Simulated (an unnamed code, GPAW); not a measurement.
# A Cu chain with CO on top of one atom: transmission at several levels

Wanted: the zero-bias transmission of a Cu chain with CO on top of one atom on a ladder of levels, with run times.

Main program and level: GPAW 26.7.0 and the unnamed code; unnamed-code plane waves; Landauer transmission by layers, zero bias, in the first sound run; inputs show where later runs differ.

### Step 1. Starting point

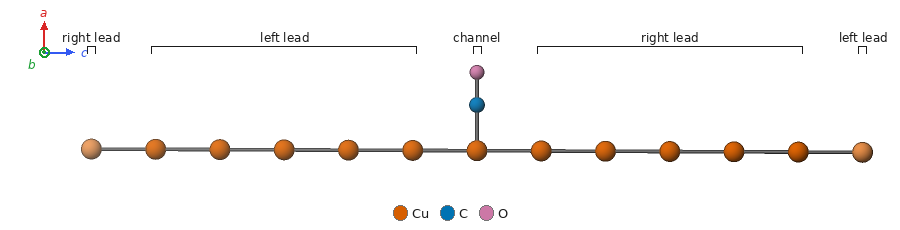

The starting structure, seen from the side, with the c axis across the page (copper orange, carbon blue, oxygen pink). Some periodic images of atoms are drawn too.

The cell holds 13 atoms: 11 Cu, 1 C and 1 O. Cell: a = 9.000 Å, b = 9.000 Å, c = 25.300 Å, α = 90.0°, β = 90.0°, γ = 90.0°. Regions: left lead, 5 atoms (5 Cu); channel, 3 atoms (1 Cu, 1 C and 1 O); right lead, 5 atoms (5 Cu). Vacuum lies along a and b. The structure is stacked along c, and the current runs across the ab planes.

### Step 2. Plane waves, PBE

Plane waves give the reference curve, free of the bias of atom-centred orbitals.

The input, input.yaml:

```yaml
crystal:
  lattice:
    - [9.0, 0.0, 0.0]
    - [0.0, 9.0, 0.0]
    - [0.0, 0.0, 25.3]
  atoms:
    - { symbol: Cu, position: [0.5, 0.5, 0.0454545455] }
    - { symbol: Cu, position: [0.5, 0.5, 0.1363636364] }
    - { symbol: Cu, position: [0.5, 0.5, 0.2272727273] }
    - { symbol: Cu, position: [0.5, 0.5, 0.3181818182] }
    - { symbol: Cu, position: [0.5, 0.5, 0.4090909091] }
    - { symbol: Cu, position: [0.5, 0.5, 0.5] }
    - { symbol: C, position: [0.681277778, 0.5, 0.5] }
    - { symbol: O, position: [0.810166667, 0.5, 0.5] }
    - { symbol: Cu, position: [0.5, 0.5, 0.5909090909] }
    - { symbol: Cu, position: [0.5, 0.5, 0.6818181818] }
    - { symbol: Cu, position: [0.5, 0.5, 0.7727272727] }
    - { symbol: Cu, position: [0.5, 0.5, 0.8636363636] }
    - { symbol: Cu, position: [0.5, 0.5, 0.9545454545] }
kpoints:
  mp_grid: { grid: [1, 1, 3] }
hamiltonian:
  xc: pbe
scf:
  occupations: { method: fermi_dirac, width: 0.1 }
output:
  transmission:
    leads: [[0, 1]]
    e_range: [-3, 3]
    de: 0.075
    kmesh: [1, 1]
    reduced_basis: true
  write_potential: true
  write_density: true
  volumetric_format: npy
```

Run with:

```
$ dft run input.yaml --threads 2 --pin off --max-ram 4096MiB --backend cpu --events-out ev --progress --plain --runs-dir out
```

Numbers of over 12 decimals in the logs are rounded to 6 here.

The program printed:

```text
Engine: dft, x86_64-unknown-linux-gnu
Pseudopotentials: kind: paw
Pseudopotential: Cu, paw, valence charge 19, recommended cutoff 420 eV (normal), Cu.paw
Pseudopotential: C, paw, valence charge 4, recommended cutoff 420 eV (normal), C.paw
Pseudopotential: O, paw, valence charge 6, recommended cutoff 420 eV (normal), O.paw
Functional definition: PBE
  parameter kappa = 0.804
  parameter beta = 0.066725
  exchange = pbe_x(kappa = kappa, mu = beta*pi^2/3)
  correlation = pbe_c(beta = beta)
Crystal: 13 atoms, lattice volume = 2049.300 Å³
Basis set: ecut = 420 eV, 40001 PW (Γ)
Bands: 132, of which v1, the nominal top of the filled ones, is band 110 counted from 1 (109 counted from 0)
Symmetry: 4 space group operations
Space group: Pmm2 (ITA 25), of the structure as read, at distance tolerance 1.3e-4 Å
k-points: 2 of 3
Non-local potential: Cu, projectors of the file, l = 0: 3, l = 1: 2, l = 2: 3, l = 3: 1
Non-local potential: C, projectors of the file, l = 0: 2, l = 1: 2, l = 2: 1
Non-local potential: O, projectors of the file, l = 0: 2, l = 1: 2, l = 2: 1
PAW form: soft (Blöchl's): semilocal exchange-correlation on the pseudo side does not see the compensation charge
PAW one-centre angular grid: Cu, 590 points (default); XC on 64 Gauss nodes
PAW one-centre angular grid: C, 110 points (default); XC on 64 Gauss nodes
PAW one-centre angular grid: O, 110 points (default); XC on 64 Gauss nodes
Initial density: superposition of atomic densities (neutral atoms: chi_scale 0, normalization atom), corrected by the library's trained network
Initial wavefunctions: pseudopotential atomic-orbital guess
Functional: x = pbe(κ = 0.804, μ = 0.219515), c = pbe(β = 0.066725)
SCF iter   1: F=—  HF=-73672.007388 eV  |F-HF|=—  |Δ(HF+E_count)|=         —  Δρ=3.39e-3  dr2=5.74e-1  ethr=1.77e-3  ⟨swp⟩=9.0  Hψ=1172  notcnv=0  defer=6
preconditioner: auto → LDOS  [insulator: Δε(μ)=0.374 eV  Ē_g=5.171 eV  σ=0.100 eV  W_gap=0.60  n_scr=242 (ndim 8)  ℏωp=9.3 eV  f_vac=0.794  D(μ)=9.17/eV (n_scr^D=26)  ε∞_Penn≈4.2  β→1.0]
SCF iter   2: F=—  HF=-73671.991861 eV  |F-HF|=—  |Δ(HF+E_count)|=   1.55e-2  Δρ=2.19e-3  dr2=1.27e-1  ethr=2.62e-4  ⟨swp⟩=2.0  Hψ=460  notcnv=0  defer=18
SCF iter   3: F=—  HF=-73672.016582 eV  |F-HF|=—  |Δ(HF+E_count)|=   2.47e-2  Δρ=2.45e-3  dr2=8.09e-2  ethr=5.82e-5  ⟨swp⟩=2.5  Hψ=491  notcnv=0  defer=18
SCF iter   4: F=—  HF=-73672.002554 eV  |F-HF|=—  |Δ(HF+E_count)|=   1.40e-2  Δρ=4.69e-4  dr2=5.28e-3  ethr=3.69e-5  ⟨swp⟩=2.0  Hψ=398  notcnv=0  defer=18
SCF iter   5: F=—  HF=-73672.002811 eV  |F-HF|=—  |Δ(HF+E_count)|=   2.56e-4  Δρ=2.80e-4  dr2=1.19e-3  ethr=2.41e-6  ⟨swp⟩=2.0  Hψ=440  notcnv=0  defer=18
SCF iter   6: F=—  HF=-73672.002888 eV  |F-HF|=—  |Δ(HF+E_count)|=   7.74e-5  Δρ=1.35e-4  dr2=3.16e-4  ethr=5.45e-7  ⟨swp⟩=2.0  Hψ=462  notcnv=0  defer=18
SCF iter   7: F=—  HF=-73672.002951 eV  |F-HF|=—  |Δ(HF+E_count)|=   6.27e-5  Δρ=4.51e-5  dr2=4.27e-5  ethr=1.44e-7  ⟨swp⟩=2.0  Hψ=349  notcnv=0  defer=18
SCF iter   8: F=—  HF=-73672.003290 eV  |F-HF|=—  |Δ(HF+E_count)|=   3.39e-4  Δρ=1.54e-5  dr2=5.86e-6  ethr=1.95e-8  ⟨swp⟩=2.0  Hψ=360  notcnv=0  defer=18
SCF iter   9: F=—  HF=-73672.003305 eV  |F-HF|=—  |Δ(HF+E_count)|=   1.52e-5  Δρ=1.46e-5  dr2=4.49e-6  ethr=2.68e-9  ⟨swp⟩=2.0  Hψ=368  notcnv=0  defer=18
SCF iter  10: F=—  HF=-73672.003309 eV  |F-HF|=—  |Δ(HF+E_count)|=   3.79e-6  Δρ=7.28e-6  dr2=1.24e-6  ethr=2.05e-9  ⟨swp⟩=2.0  Hψ=324  notcnv=0  defer=18
SCF iter  11: F=—  HF=-73672.003310 eV  |F-HF|=—  |Δ(HF+E_count)|=   1.34e-6  Δρ=3.74e-6  dr2=3.00e-7  ethr=5.65e-10  ⟨swp⟩=2.0  Hψ=325  notcnv=0  defer=18
SCF iter  12: F=—  HF=-73672.003310 eV  |F-HF|=—  |Δ(HF+E_count)|=   1.83e-7  Δρ=2.57e-6  dr2=1.25e-7  ethr=4.57e-11  ⟨swp⟩=17.5  Hψ=995  notcnv=0
SCF iter  13: F=-73672.003310 eV  HF=-73672.003310 eV  |F-HF|=6.28e-8  |Δ(HF+E_count)|=   1.84e-8  Δρ=1.36e-6  dr2=3.94e-8  ethr=4.57e-11  ⟨swp⟩=3.0  Hψ=592  notcnv=0
SCF 1 converged in 13 iterations: F = -73672.003310 eV  dr2 = 3.94e-8
  greatest PAW one-centre occupation: 1.000 electrons in one spin orbital (limit 2), on the Cu atom at site 9 (counted from 0), in its partial waves of l = 0
transmission: 4 of 38 steps passed
transmission: 8 of 38 steps passed
[...]
transmission: 38 of 38 steps passed
WARN: The output density's exchange-correlation potential varies sharply where the density is thin. Do not read a vacuum level from v_tot or v_xc, or from such a field of the output density. On a cell that repeats whose density bears no net charge and no dipole along the vacuum's axis use v_es (v_loc + v_h of the components); under efield.dipole_correction with no amplitude use v_es + v_field, which holds any externa [...]
SCF converged after 13 iterations
Free energy (F): -73672.003310 eV
Harris-Foulkes:  -73672.003310 eV  (|F-HF|=6.28e-8)
Internal energy: -73671.601200 eV  (E = F + TS)
E sigma→0 (E₀):  -73671.802255 eV
Entropy (-TS):   -0.402110 eV (-30.932 meV/atom)
Fermi energy:    -3.571007 eV
--- Per-component energies (eV) ---
  E_band       = -8013.854306
  E_kinetic    = 3557.380363
  E_local      = -112781.247111  (includes V_loc(G=0)·N_el)
  E_nonlocal   = 4466.730165
  E_hartree    = 51648.805658
  E_xc         = -1067.208747
  E_vxc        = -1369.208920  (∫ρ·V_xc dr)
  E_paw        = -18641.754482  (= ΣΔE_a)
  E_vpaw       = -5185.102414  (= ΣTr[D̂ρ^β])
  E_aug_tail   = 0.005461  (compensation charges beyond the density's cutoff)
  E_ewald      = -854.312507
  E_smearing   = -0.402110  (= −TS)
  E_closure    = 0.000000  (closes the sum)
  Σ components = -73672.003310   (vs F -73672.003310, Δ=0.00e0)
--- Band table (eV) ---
  k-point 0: bands = [... 106 lower, -3.8533, -3.8293, -3.8047, -3.8033, -3.2281, -2.6462, -2.2840, -2.1067, ... 18 higher]
  k-point 1: bands = [... 106 lower, -3.8525, -3.8200, -3.8108, -3.6495, -3.2933, -2.7552, -2.2839, -1.9485, ... 18 higher]
--- Transmission ---
  basis      : 717 plane waves across, 38 finite elements along
  points     : 1, standing for a mesh of 1 x 1
  energies   : 81 from -3.000000 to 3.000000 eV about the Fermi level, 0.075000 eV apart; the leads are filled to 0.000000 eV, and channels, transmission and decay are at -0.000000 eV
  crystal 0  : Cu1, at the sites [0, 1], period 2.3000 Å, over 23.00 Å; its Hamiltonian steps by up to 13.1 meV
    offset         : up to 0.0000 Å between an atom of the period and one for which it stands
    channels       : 1.000000e0 a spin
    conductance    : none, the energies end too early or step too widely for 300 K: set another output.transmission.e_range or a lower de, or, where they end at an eighth of basis.ecutwfc, a higher one
  junction   : crystal 0 to crystal 0, 0.70 to 23.70 Å
    transmission   : 4.991598e-1 a spin
    conductance    : none, the energies end too early or step too widely for 300 K: set another output.transmission.e_range or a lower de, or, where they end at an eighth of basis.ecutwfc, a higher one
```

Wall time 18 min (2 threads of Intel Xeon Platinum 8175M at 2.50GHz (Skylake/Cascade Lake), shared host); peak memory 3.4 GiB.

The column dr2 measures how far the density is from self-consistency, as an energy; F and HF (Harris–Foulkes) agree once it is small.

This run has no spin polarisation although its electron count is odd.

This step gave:

```
free energy                                             : -73672.0033 eV
smearing term TS                                        : 0.4021 eV
symmetry operations                                     : 4
lead level                                              : 0 eV from the Fermi level
transmission at the Fermi level (one spin)              : 0.4992
open channels of the lead at the Fermi level (one spin) : 1
step of the potential along the lead                    : 13.1 meV
offset of the lead                                      : 0 Å
```

One spin. Transmission, zone mean against energy, zero at the Fermi level:

```tsv
energy (eV)	transmission, zone mean
-3.0000	0.544
-2.7750	0.640
-2.4750	0.723
-2.2500	0.741
-2.0250	0.709
-1.7250	1.94
-1.5000	1.42
-1.2750	1.21
-1.1250	1.68
-0.9750	1.52
-0.7500	1.20
-0.5250	1.03
-0.2250	0.889
0.0000	0.499
0.2250	0.195
0.5250	4.8e-4
0.7500	0.0679
0.9750	0.147
1.2750	0.189
1.5000	0.173
1.7250	0.131
2.0250	0.0622
2.2500	0.0198
2.4750	2.2e-4
2.7750	0.0375
3.0000	0.851
```

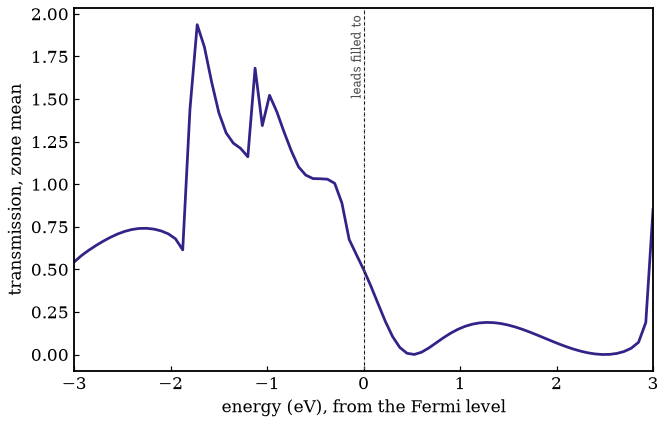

Transmission, zone mean, plotted against energy.

One spin. Table of open channels, zone mean by energy, zero at the Fermi level:

```tsv
energy (eV)	open channels, zone mean
-3.000	1
-2.475	1
-2.025	1
-1.500	3
-0.975	4
-0.525	4
0.000	1
0.525	1
0.975	1
1.500	1
2.025	1
2.475	1
3.000	3
```

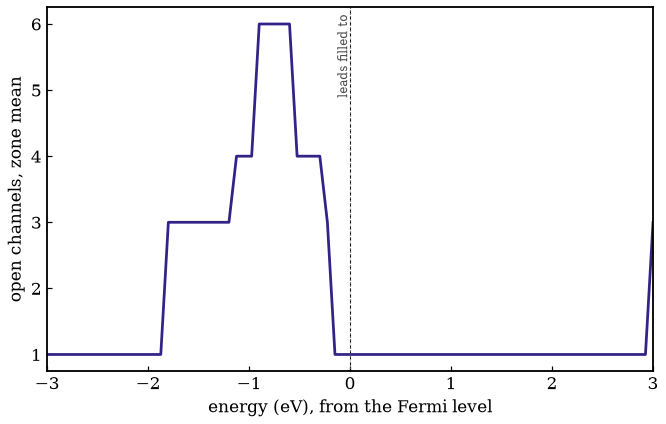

Open channels, zone mean against energy.

Crystal 0, spin -, k parallel (0, 0); distinct values, listed up to 1.5 1/Å. Im kz of the slowest decaying states against energy, zero at the Fermi level:

```tsv
energy (eV)	decay 1 (Å⁻¹)	decay 2 (Å⁻¹)	decay 3 (Å⁻¹)	decay 4 (Å⁻¹)
-3.000	0.812	0.812	0.941	1.36
-2.475	0.619	0.619	0.816	1.25
-2.025	0.355	0.355	0.679	1.12
-1.500	0.442	0.884	0.886	1.27
-0.975	0.206	0.208	1.23	1.24
-0.525	0.337	0.338	1.19	1.19
0.000	0.221	0.221	0.331	0.921
0.525	0.375	0.375	0.574	1.06
0.975	0.418	0.418	0.703	1.000
1.500	0.414	0.414	0.812	0.925
2.025	0.361	0.844	0.896	0.996
2.475	0.271	0.767	0.932	0.955
3.000	0.667	0.852	0.928	0.928
```

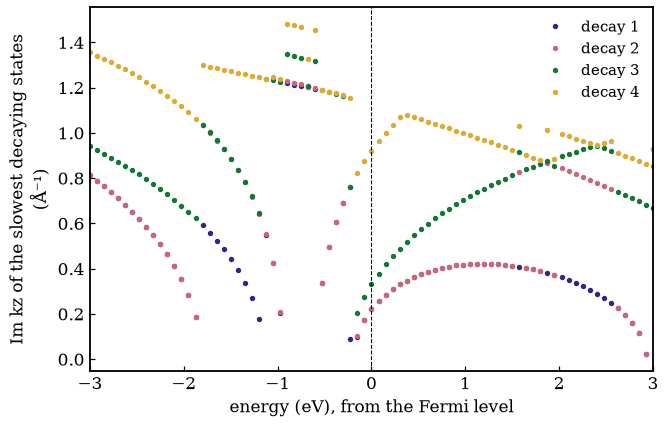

Im kz of the slowest decaying states, plotted against energy.

Crystal 0, spin -, k parallel (0, 0). Table of Re kz of states that move upwards by energy, zero at the Fermi level:

```tsv
energy (eV)	channel 1 (Å⁻¹)	channel 2 (Å⁻¹)	channel 3 (Å⁻¹)	channel 4 (Å⁻¹)	channel 5 (Å⁻¹)	channel 6 (Å⁻¹)
-3.00	0.300	-	-	-	-	-
-2.02	0.567	-	-	-	-	-
-0.97	-0.588	-0.588	0.311	0.823	-	-
0.00	0.748	-	-	-	-	-
0.97	0.921	-	-	-	-	-
2.02	1.06	-	-	-	-	-
3.00	0.114	0.114	1.18	-	-	-
```

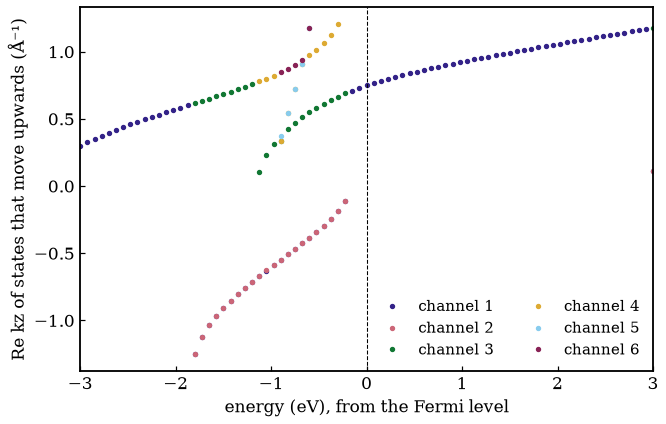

Re kz of states that move upwards, plotted against energy.

The electrostatic potential energy of an electron (with the applied field's), less the Fermi level, planar mean oscillates, so the rows of the table below give means over windows of 2.25 Å about each position, cut where the curve ends. Its maxima inside the range that stand out by 2 % of the span (Å: eV): 2.2: 4.91, 4.6: 4.89, 6.9: 4.85, 9.1: 4.75, 11.4: 4.46, 13.9: 4.46, 16.2: 4.75, 18.4: 4.85, 20.7: 4.89, 23.1: 4.91. Its minima: 1.1: 3.63, 3.5: 3.62, 5.8: 3.60, 8.0: 3.52, 10.4: 3.39, 12.7: 1.02, 14.9: 3.39, 17.3: 3.52, 19.5: 3.60, 21.8: 3.62, 24.2: 3.63.

Electrostatic potential energy of an electron (with the applied field's), less the Fermi level, planar mean against z; means over each step:

```tsv
z (Å)	electrostatic potential energy of an electron (with the applied field's), less the Fermi level, planar mean (eV)
1.12	4.29
3.38	4.27
5.62	4.25
7.88	4.18
10.12	4.05
12.38	2.89
14.62	3.97
16.88	4.16
19.12	4.25
21.38	4.27
23.62	4.30
```

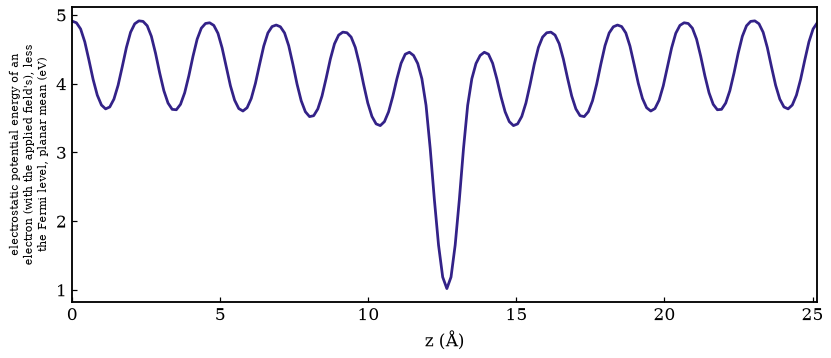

Electrostatic potential energy of an electron (with the applied field's), less the Fermi level, planar mean, plotted against z.

The valence density, planar mean oscillates, so the rows of the table below give means over windows of 2.25 Å about each position, cut where the curve ends. Its maxima inside the range that stand out by 2 % of the span (Å: e/Å³): 1.1: 0.329, 3.5: 0.320, 5.8: 0.330, 8.0: 0.327, 10.4: 0.324, 12.7: 0.446, 14.9: 0.324, 17.3: 0.327, 19.5: 0.330, 21.8: 0.320, 24.2: 0.329. Its minima: 2.2: 0.0132, 4.6: 0.0130, 6.9: 0.0131, 9.1: 0.0133, 11.4: 0.0174, 13.9: 0.0174, 16.2: 0.0133, 18.4: 0.0131, 20.7: 0.0130, 23.1: 0.0132.

Valence density, planar mean against z; means over each step:

```tsv
z (Å)	valence density, planar mean (e/Å³)
1.12	0.104
3.38	0.104
5.62	0.104
7.88	0.104
10.12	0.105
12.38	0.156
14.62	0.106
16.88	0.104
19.12	0.104
21.38	0.104
23.62	0.103
```

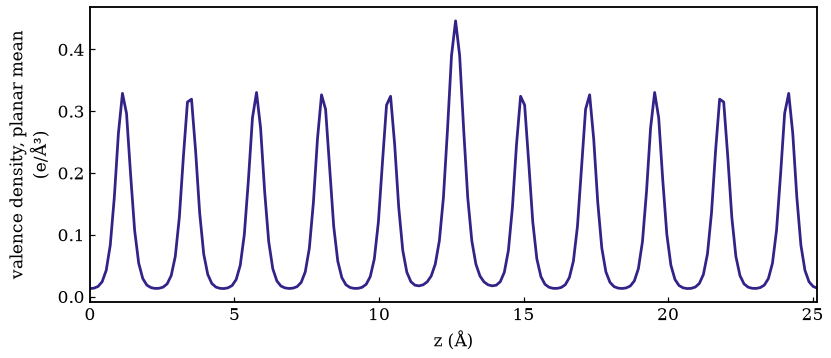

Valence density, planar mean, plotted against z.

T at the Fermi level is 0.499 of 1 open channels a spin.

[end of part 1 of 3]

[Logs are printed without paths, hosts, clocks, repeated set-up lines and the standing remarks that a program may print on its own settings, such as how far it seeks lower states.]

[Hosts, paths, dates, database ids (printed as entryN), source tags and the programs' standing remarks are cut or masked in the printed files.]
